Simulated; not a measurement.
# CH3 on Ta(110), hollow start, 2x2 cell: photoemission fingerprints, part 2 of 5

What would XPS and UPS show for CH3 on Ta(110), hollow start, 2x2 cell? Spin–orbit coupling is left out of the bands throughout.

DFT, PBE, plane-wave PAW, default files, scalar-relativistic.

So far: Starting point; The clean face.

### Step 2. The clean face (continued)

Maxima picked by a test of local sharpness, so broad peaks and shoulders can be missing; peaks within 0.45 eV of a curve's cut are left out. Valence peaks, by row:

```
photon energy (eV)  binding energy (eV)  height (% of the maximum within 13 eV)  main shell  its share (%)
              21.2                  2.9                                   47.06       Ta 5d          99.76
              21.2                  1.3                                     100       Ta 5d          99.83
              21.2                 0.65                                   93.62       Ta 5d          99.72
              21.2                  0.3                                   94.38       Ta 5d          99.59
              40.8                  2.9                                   42.82       Ta 5d           99.7
              40.8                  1.2                                   95.94       Ta 5d          99.87
              40.8                 0.65                                     100       Ta 5d          99.79
              40.8                  0.3                                   98.47       Ta 5d           99.7
               150                 2.95                                   49.11       Ta 5d           86.6
               150                 1.25                                   95.64       Ta 5d          97.39
               150                  0.6                                    98.8       Ta 5d          93.24
               150                  0.3                                     100       Ta 5d          91.81
              1487                  2.9                                   49.17       Ta 5d          95.93
              1487                  1.3                                     100       Ta 5d           99.2
              1487                 0.65                                   89.69       Ta 5d          97.87
              1487                  0.3                                   92.29       Ta 5d          97.13
              9252                  2.9                                   55.09       Ta 5d          83.23
              9252                  1.3                                     100       Ta 5d          96.53
              9252                 0.65                                   92.16       Ta 5d          90.95
              9252                  0.3                                   97.93       Ta 5d          88.04
```

The planar mean, electrostatic potential oscillates, so the rows of the table below give means over windows of 2 Å about each position, cut where the curve ends. Its maxima inside the range that stand out by 2 % of the span (Å: eV): 8.7: -1.26, 11.0: -1.24, 13.4: -2.26. Its minima: 7.5: -19.7, 9.8: -19.5, 12.2: -19.5, 14.4: -19.6.

From the Fermi level. Planar mean, electrostatic potential against z; means over each step:

```
z (Å)  planar mean, electrostatic potential (eV)
    0                                       4.84
    2                                       4.86
    4                                       4.81
    6                                      0.518
    8                                      -10.5
   10                                      -11.2
   12                                      -11.2
   14                                      -11.1
   16                                       1.07
   18                                       4.76
   20                                       4.79
```

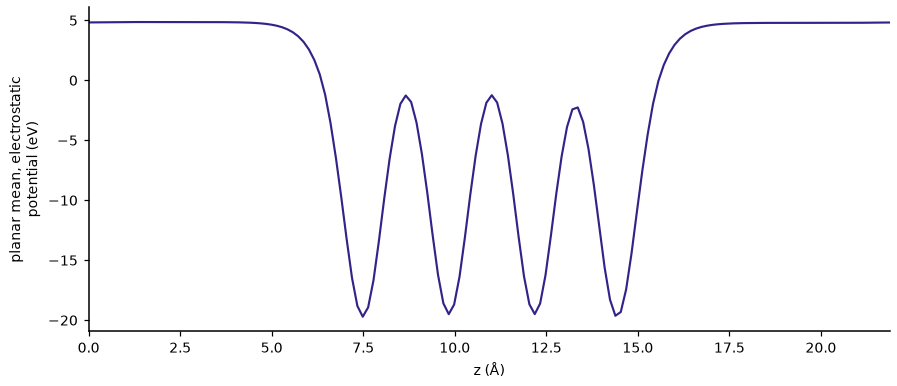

Planar mean, electrostatic potential, plotted against z.

The spectra weight each projected shell by its atomic cross section (Dirac–Hartree–Slater) and angular factor, for unpolarised light with the analyser at 90° from the beam. Broadening, on top of any smearing of the DOS itself: a Gaussian of 0.2 eV and a Lorentzian of 0.05 eV plus 0.08 times the binding energy (full widths), Fermi edge at 20 K. Each atom is damped by exp[−depth/(λ cos θ)], θ = 75° from the normal, λ from the universal curve. The files freeze Ta 4f, so the spectra stop above those lines. Curves are cut 10 eV under the photon energy, above any shell that the free atom's threshold puts out of reach, or at the lower edge of the window: 9.2 eV at 21.2 eV, 9.2 eV at 40.8 eV, 9.2 eV at 150 eV, 9.2 eV at 1486.7 eV and 9.2 eV at 9251.7 eV. Dipole terms alone, which is rough above 3 keV; no background, satellites or final-state effects.

How the area divides among the shells (%):

```csv
shell,21.2 eV,40.8 eV,150 eV,1486.7 eV,9251.7 eV
Ta 6s,0.1,0.2,12.6,4.3,17.7
Ta 5d,99.7,99.7,86.9,95.4,81.4
```

At the Fermi level the DOS is 5.11 states/eV a cell, and on the broadened curves Ta 5d holds 84 % of the total there.

### Step 3. Relaxation

System of this step: Ta16H3C. The cell holds 20 atoms: 3 H, 1 C and 16 Ta. Its edges and angles: a = 6.620 Å, b = 5.733 Å, c = 23.632 Å, α = 90.0°, β = 90.0°, γ = 54.7°. It derives from Ta. How the cell was made: adsorbate; added: CH3; site: hollow; coverage 0.25 monolayer; cell: 2x2; on one face. Regions: ad, 4 atoms (3 H and 1 C); L1, 4 atoms (4 Ta); L2, 4 atoms (4 Ta); L3, 4 atoms (4 Ta); rest, 4 atoms (4 Ta). Vacuum lies along c.

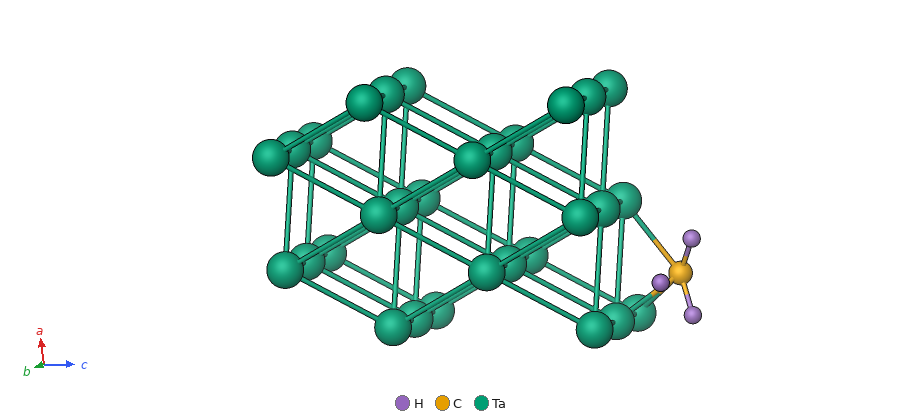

The cell of this step (hydrogen purple, carbon orange, tantalum teal). Bonds to atoms that aren't drawn are left out. Some periodic images of atoms are drawn too.

Levels and vacuum steps follow bond lengths, so the atoms are relaxed first. 8 atoms are held to stand for the bulk. A dipole correction cancels the field between unlike faces.

Contents of input.yaml:

```yaml
crystal:
  lattice:
    - [6.62, 0.0, 0.0]
    - [3.31, 4.6810468915, 0.0]
    - [0.0, 0.0, 23.6315703372]
  atoms:
    - { symbol: H, position: [0.344162768, 0.125, 0.682627947] }
    - { symbol: H, position: [0.017304996, 0.315128409, 0.682627947] }
    - { symbol: H, position: [0.207775707, 0.934871591, 0.682627947] }
    - { symbol: C, position: [0.190085969, 0.125, 0.667394088] }
    - { symbol: Ta, position: [0.0, 0.0, 0.614498746] }
    - { symbol: Ta, position: [0.5, 0.0, 0.614498746] }
    - { symbol: Ta, position: [0.0, 0.5, 0.614498746] }
    - { symbol: Ta, position: [0.5, 0.5, 0.614498746] }
    - { symbol: Ta, position: [0.75, 0.5, 0.515456515] }
    - { symbol: Ta, position: [0.25, 0.5, 0.515456515] }
    - { symbol: Ta, position: [0.75, 0.0, 0.515456515] }
    - { symbol: Ta, position: [0.25, 0.0, 0.515456515] }
    - { symbol: Ta, position: [0.0, 0.0, 0.416414284] }
    - { symbol: Ta, position: [0.5, 0.0, 0.416414284] }
    - { symbol: Ta, position: [0.0, 0.5, 0.416414284] }
    - { symbol: Ta, position: [0.5, 0.5, 0.416414284] }
    - { symbol: Ta, position: [0.75, 0.5, 0.317372053] }
    - { symbol: Ta, position: [0.25, 0.5, 0.317372053] }
    - { symbol: Ta, position: [0.75, 0.0, 0.317372053] }
    - { symbol: Ta, position: [0.25, 0.0, 0.317372053] }
kpoints:
  mp_grid: { grid: [6, 6, 1] }
scf:
  occupations: { method: fermi_dirac, width: 0.05 }
  n_extra_bands: 16
hamiltonian:
  xc: pbe
  pseudopotentials: { kind: paw }
output:
  forces: true
  write_potential: true
  volumetric_format: []
efield:
  axis: 3
  dipole_correction: true
relax:
  f_tol: 0.03
  max_steps: 45
  constraints: [{ sites: [12, 13, 14, 15, 16, 17, 18, 19] }]
```

Launch:

```sh
$ dft run input.yaml --threads 8 --pin off --max-ram 20480MiB --backend cpu --events-out ev --progress --plain --runs-dir out
```

Numbers of over 12 decimals in the logs are rounded to 6 here.

What it wrote:

```text
[...]
Crystal: 20 atoms, lattice volume = 732.308 Å³
Basis set: ecut = 420 eV, 14331 PW (Γ), exchange–correlation on 90×80×320 points (8 copies of the dense FFT grid, shifted against one another)
Bands: 124, of which v1, the nominal top of the filled ones, is band 108 counted from 1 (107 counted from 0)
Symmetry: 1 space group operations
[...]
k-points: 20 of 36 (time reversal used)
[...]
SCF iter   1: F=—  HF=-159205.097068 eV  |F-HF|=—  |Δ(HF+E_count)|=         —  Δρ=6.62e-3  dr2=8.78e0  ethr=1.77e-3  p=0.206 e·Å  D=5.10e-2 V/Å  ΔV_dip=-1.20 eV  dr2_dipole=4.51e0  V_vac-E_F(+/−)=3.84/5.04 eV  ⟨swp⟩=10.6  Hψ=12436  notcnv=0  defer=13
[...]
SCF iter   6: F=-159204.961086 eV  HF=-159204.961092 eV  |F-HF|=5.58e-6  |Δ(HF+E_count)|=   2.95e-5  Δρ=2.82e-5  dr2=1.38e-5  ethr=1.05e-8  p=0.165 e·Å  D=4.07e-2 V/Å  ΔV_dip=-0.96 eV  dr2_dipole=9.40e-9  V_vac-E_F(+/−)=3.84/4.80 eV  ⟨swp⟩=14.5  Hψ=27318  notcnv=0
SCF 1 converged in 6 iterations: F = -159204.961086 eV  dr2 = 1.38e-5
[...]
relax step   1: F+E_penalty+E_count = -159204.96108619 eV  Δ(F+E_penalty+E_count) = +0.000e0 eV  max|allowed force component| = 2.817e0 eV/Å  Δτ_max = 0.0000 Å  (6 SCF iters, dr2 threshold 2.25e-5 eV, accepted)
[...]
SCF iter   6: F=-159206.215644 eV  HF=-159206.215655 eV  |F-HF|=1.16e-5  |Δ(HF+E_count)|=   8.81e-5  Δρ=5.30e-5  dr2=4.63e-5  ethr=4.65e-8  p=0.181 e·Å  D=4.47e-2 V/Å  ΔV_dip=-1.06 eV  dr2_dipole=1.31e-7  V_vac-E_F(+/−)=3.78/4.84 eV  ⟨swp⟩=13.4  Hψ=26607  notcnv=0
SCF 2 converged in 6 iterations: F = -159206.215644 eV  dr2 = 4.63e-5
[...]
relax step   2: F+E_penalty+E_count = -159206.21564377 eV  Δ(F+E_penalty+E_count) = -1.255e0 eV  max|allowed force component| = 7.318e-1 eV/Å  Δτ_max = 0.1940 Å  (6 SCF iters, dr2 threshold 1.00e-4 eV, accepted)
[...]
SCF iter   6: F=-159206.528943 eV  HF=-159206.528949 eV  |F-HF|=5.86e-6  |Δ(HF+E_count)|=   2.42e-5  Δρ=2.92e-5  dr2=1.31e-5  ethr=1.56e-8  p=0.184 e·Å  D=4.55e-2 V/Å  ΔV_dip=-1.07 eV  dr2_dipole=6.20e-8  V_vac-E_F(+/−)=3.77/4.85 eV  ⟨swp⟩=13.1  Hψ=26059  notcnv=0
SCF 3 converged in 6 iterations: F = -159206.528943 eV  dr2 = 1.31e-5
relax step   3: F+E_penalty+E_count = -159206.52894269 eV  Δ(F+E_penalty+E_count) = -3.133e-1 eV  max|allowed force component| = 6.543e-1 eV/Å  Δτ_max = 0.1948 Å  (6 SCF iters, dr2 threshold 3.35e-5 eV, accepted)
[...]
relax step   4: F+E_penalty+E_count = -159206.68190508 eV  Δ(F+E_penalty+E_count) = -1.530e-1 eV  max|allowed force component| = 5.836e-1 eV/Å  Δτ_max = 0.2000 Å  (6 SCF iters, dr2 threshold 2.89e-5 eV, accepted)
[...]
relax step   5: F+E_penalty+E_count = -159206.76396436 eV  Δ(F+E_penalty+E_count) = -8.206e-2 eV  max|allowed force component| = 2.649e-1 eV/Å  Δτ_max = 0.2000 Å  (6 SCF iters, dr2 threshold 1.00e-4 eV, accepted)
[...]
relax step   6: F+E_penalty+E_count = -159206.78433326 eV  Δ(F+E_penalty+E_count) = -2.037e-2 eV  max|allowed force component| = 3.926e-2 eV/Å  Δτ_max = 0.1401 Å  (6 SCF iters, dr2 threshold 1.45e-5 eV, accepted)
[...]
relax step   7: F+E_penalty+E_count = -159206.78448746 eV  Δ(F+E_penalty+E_count) = -1.542e-4 eV  max|allowed force component| = 5.456e-2 eV/Å  Δτ_max = 0.0260 Å  (7 SCF iters, accepted)
SCF iter   1: F=—  HF=-159206.785787 eV  |F-HF|=—  |Δ(HF+E_count)|=         —  Δρ=4.56e-4  dr2=1.99e-3  ethr=7.72e-6  p=0.182 e·Å  D=4.50e-2 V/Å  ΔV_dip=-1.06 eV  dr2_dipole=5.65e-5  V_vac-E_F(+/−)=3.77/4.83 eV  ⟨swp⟩=2.2  Hψ=4164  notcnv=0  defer=39
[...]
SCF iter   6: F=-159206.785082 eV  HF=-159206.785082 eV  |F-HF|=1.32e-8  |Δ(HF+E_count)|=   1.20e-7  Δρ=1.46e-6  dr2=2.47e-8  ethr=4.65e-11  p=0.182 e·Å  D=4.50e-2 V/Å  ΔV_dip=-1.06 eV  dr2_dipole=6.00e-11  V_vac-E_F(+/−)=3.77/4.83 eV  ⟨swp⟩=12.0  Hψ=20235  notcnv=0
SCF 8 converged in 6 iterations: F = -159206.785082 eV  dr2 = 2.47e-8
relax step   8: F+E_penalty+E_count = -159206.78508250 eV  Δ(F+E_penalty+E_count) = -5.950e-4 eV  max|allowed force component| = 1.287e-2 eV/Å  Δτ_max = 0.0079 Å  (6 SCF iters, accepted)
NSCF: frozen V_eff on 20 k-points
[...]
WARN: The input density's exchange-correlation potential varies sharply where the density is thin. Do not read a vacuum level from v_tot or v_xc, or from such a field of the output density. On a cell that repeats whose density bears no net charge and no dipole along the vacuum's axis use v_es (v_loc + v_h of the components); under efield.dipole_correction with no amplitude use v_es + v_field, which holds any external [...]
SCF converged after 6 iterations
Free energy (F): -159206.785082 eV
[...]
Internal energy: -159206.585999 eV  (E = F + TS)
E sigma→0 (E₀):  -159206.685541 eV
Entropy (-TS):   -0.199084 eV (-9.954 meV/atom)
Fermi energy:    5.134113 eV
Dipole field:    D = 0.044977 V/Å  (p = 0.182023 e·Å, saw-weighted, corrected)
Work function:   Φ+ = 3.7706 eV   Φ− = 4.8334 eV
[...]
--- Forces (eV/Å), atoms counted from 1 ---
  atom   1  H      0.00328952     0.00042469    -0.00284985
  atom   2  H     -0.00119395     0.00023279     0.00480445
  atom   3  H     -0.00192455     0.00209398     0.00059926
  atom   4  C     -0.00315750    -0.00124968    -0.00217768
  atom   5  Ta    -0.00525424     0.00471644    -0.00178546
  atom   6  Ta     0.00110044     0.00748630    -0.00643989
  atom   7  Ta     0.00633119    -0.00623902     0.01287079
  atom   8  Ta     0.00109494    -0.00779465    -0.00223737
  atom   9  Ta     0.00196818     0.00045809     0.00437725
  atom  10  Ta    -0.00041465    -0.00509569     0.00354134
  atom  11  Ta    -0.00061509     0.00728186    -0.00171438
  atom  12  Ta     0.00042797    -0.00450481    -0.00315023
  atom  13  Ta     0.02839748     0.00640464    -0.46132213
  atom  14  Ta    -0.02939209     0.00666928    -0.46194296
  atom  15  Ta    -0.00024099     0.06756859    -0.34755002
  atom  16  Ta    -0.00070350    -0.03916158    -0.42244776
  atom  17  Ta     0.00446175    -0.02299675     0.43789688
  atom  18  Ta    -0.00443404    -0.02266248     0.43762647
  atom  19  Ta     0.00010179     0.00403438     0.36552945
  atom  20  Ta     0.00017356     0.00234052     0.44647338
  max |Σ_I F_I| component: 1.02e-4 eV/Å
--- Band table (eV; the first three rows and the last of 20) ---
  k-point 0: bands = [... 104 lower, 5.3008, 5.3706, 5.5533, 5.5648, 5.7077, 6.1709, 6.2246, 6.2939, ... 12 higher]
  k-point 1: bands = [... 104 lower, 5.2064, 5.3751, 5.3774, 5.6139, 5.7231, 5.8374, 5.8478, 5.9155, ... 12 higher]
  k-point 2: bands = [... 104 lower, 5.1057, 5.1787, 5.2901, 5.3539, 5.3890, 5.4385, 5.5099, 5.5614, ... 12 higher]
  k-point 19: bands = [... 104 lower, 4.7003, 4.7565, 4.7968, 4.8124, 4.8454, 5.1118, 5.1193, 5.2576, ... 12 higher]
--- Relaxed structure (8 steps of the walk, 8 accepted, 0 SCFs on fresh bases) ---
  F+E_penalty+E_count = -159206.78508250 eV   max|allowed force component| = 1.287e-2 eV/Å
  atoms:
    - { symbol: H, position: [0.366633, 0.030062, 0.704241] }
    - { symbol: H, position: [0.071569, 0.356827, 0.707382] }
    - { symbol: H, position: [0.103418, 1.029906, 0.704144] }
    - { symbol: C, position: [0.176572, 0.147030, 0.685042] }
    - { symbol: Ta, position: [-0.00205531, 0.00275749, 0.613568] }
    - { symbol: Ta, position: [0.499276, 0.00284293, 0.613595] }
    - { symbol: Ta, position: [-0.00380015, 0.507384, 0.611308] }
    - { symbol: Ta, position: [0.503244, 0.493548, 0.607508] }
    - { symbol: Ta, position: [0.749589, 0.501145, 0.514831] }
    - { symbol: Ta, position: [0.249161, 0.501249, 0.514842] }
    - { symbol: Ta, position: [0.749337, 0.00126145, 0.514730] }
    - { symbol: Ta, position: [0.249355, 0.00129387, 0.516709] }
    - { symbol: Ta, position: [0.0, 0.0, 0.416414284] }
    - { symbol: Ta, position: [0.5, 0.0, 0.416414284] }
    - { symbol: Ta, position: [0.0, 0.5, 0.416414284] }
    - { symbol: Ta, position: [0.500000, 0.5, 0.416414284] }
    - { symbol: Ta, position: [0.75, 0.5, 0.317372053] }
    - { symbol: Ta, position: [0.25, 0.5, 0.317372053] }
    - { symbol: Ta, position: [0.750000, 0.0, 0.317372053] }
    - { symbol: Ta, position: [0.25, 0.0, 0.317372053] }
```

The job ended after 60 s (8 threads of AMD EPYC 9B45 (Zen 5), shared host; peak memory 3.9 GiB; 7.8 min of CPU time).

The steps of the relaxation:

| step | energy less that of the first step (eV) | largest force component (eV/Å) |
| --- | --- | --- |
| 1 | 0.0000 | 2.8169 |
| 2 | -1.2546 | 0.7318 |
| 3 | -1.5679 | 0.6543 |
| 4 | -1.7208 | 0.5836 |
| 5 | -1.8029 | 0.2649 |
| 6 | -1.8232 | 0.0393 |
| 7 | -1.8234 | 0.0546 |
| 8 | -1.8240 | 0.0129 |

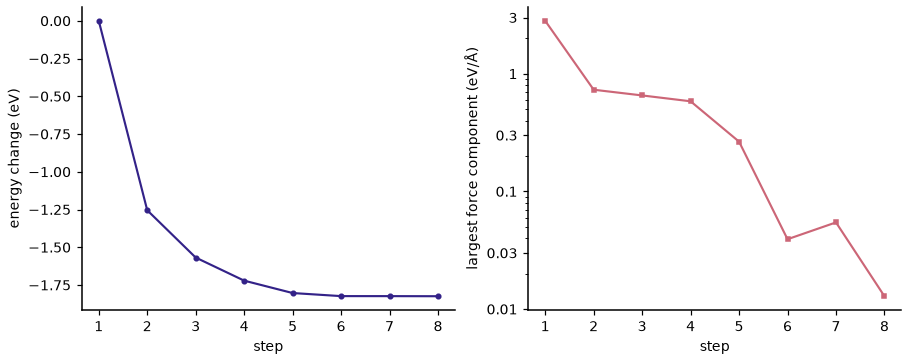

Energy and largest force along the relaxation.

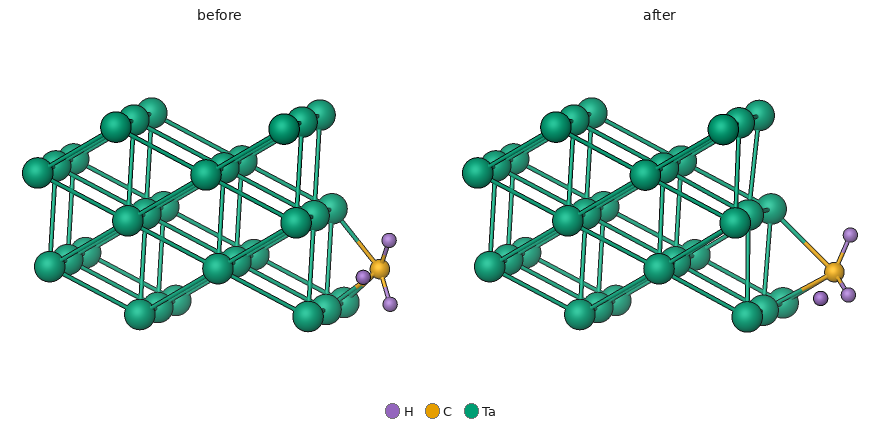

Before and after, at one scale. Bonds to atoms that aren't drawn are left out.

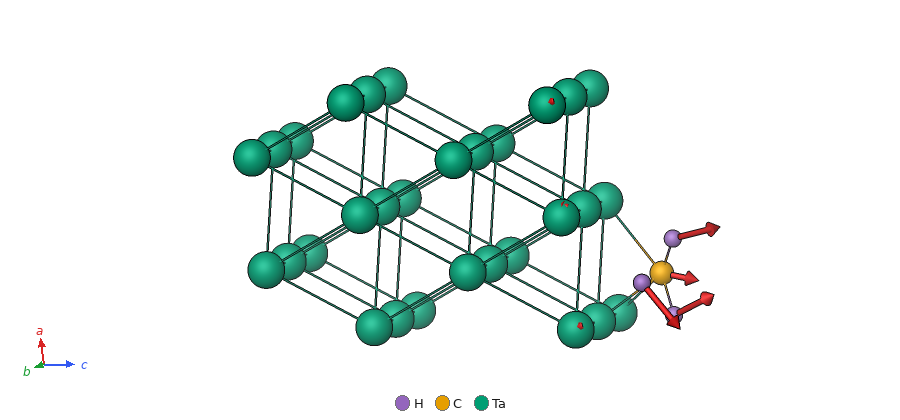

Displacements in the relaxation, exaggerated; the longest in the cell stands for 0.79 Å. Bonds to atoms that aren't drawn are left out. Some periodic images of atoms are drawn too.

The atoms that moved most (Å):

```
atom      dx      dy      dz  length
  H2   0.497   0.195   0.585   0.792
  H3  -0.376   0.445   0.508   0.773
  H1  -0.165  -0.444   0.511   0.697
  C4  -0.017   0.103   0.417   0.430
 Ta8   0.000  -0.030  -0.165   0.168
 Ta7  -0.001   0.035  -0.075   0.083
Ta12   0.000   0.006   0.030   0.030
 Ta5  -0.004   0.013  -0.022   0.026
```

This step gave:

| Item | Value |
| --- | --- |
| free energy | -159206.7851 eV |
| energy at zero smearing | -159206.6855 eV |
| smearing term TS | 0.1991 eV |
| Fermi energy | 5.134 eV |
| symmetry operations | 1 |
| work function, upper face | 3.771 eV |
| work function, lower face | 4.833 eV |

The relaxation ends 91 meV an atom lower, with a largest force component of 0.013 eV/Å on the free atoms. Between step 2 and this run (20 atoms) the value for the work function, upper face moves from 4.79 eV to 3.77 eV (-21 %).

(Part 2 of 5 ends here.)

[Logs are printed without paths, hosts, clocks, repeated set-up lines and the standing remarks that a program may print on its own settings, such as how far it seeks lower states.]

[Hosts, paths, dates, database ids (printed as entryN), source tags and the programs' standing remarks are cut or masked in the printed files.]

[Maps of the electrostatic potential energy from the program leave out the sawtooth potential of an applied field or a dipole correction, so their vacuum need not be flat; work functions include it.]
